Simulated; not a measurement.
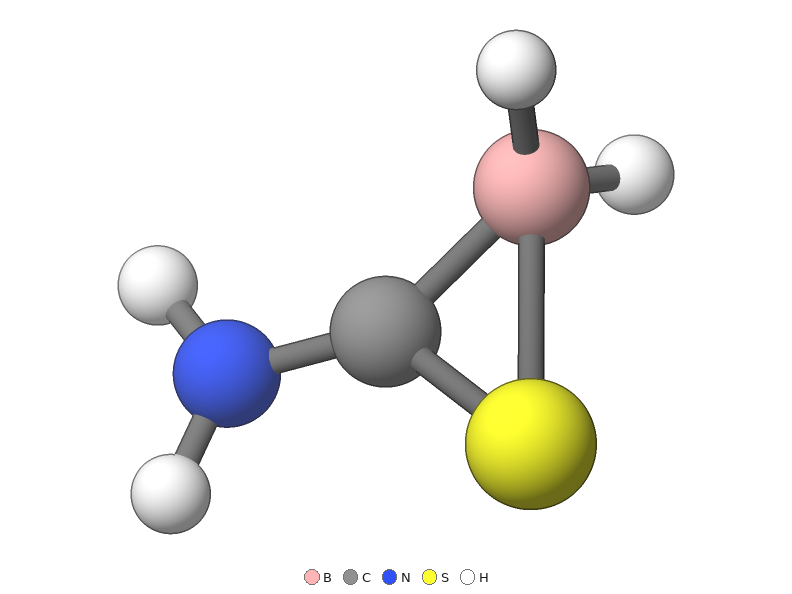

Ball-and-stick drawing of a structure.

Computed geometry: PBE0-D4/def2-TZVP optimisation. No frequency run is at hand to confirm it as a minimum.

Description:

It has 8 atoms: 1 carbon, 4 hydrogen, 1 boron, 1 nitrogen and 1 sulfur (CH4BNS). The point group is Cs. Coordination, clear cases only: 1 N trigonal planar.

Cost: the PBE0-D4/def2-TZVP run behind this (8 atoms in its input) needed 17 s of wall time on 2 threads of Arm Neoverse V2. The host was shared, so the time is rough. The program was a development build.
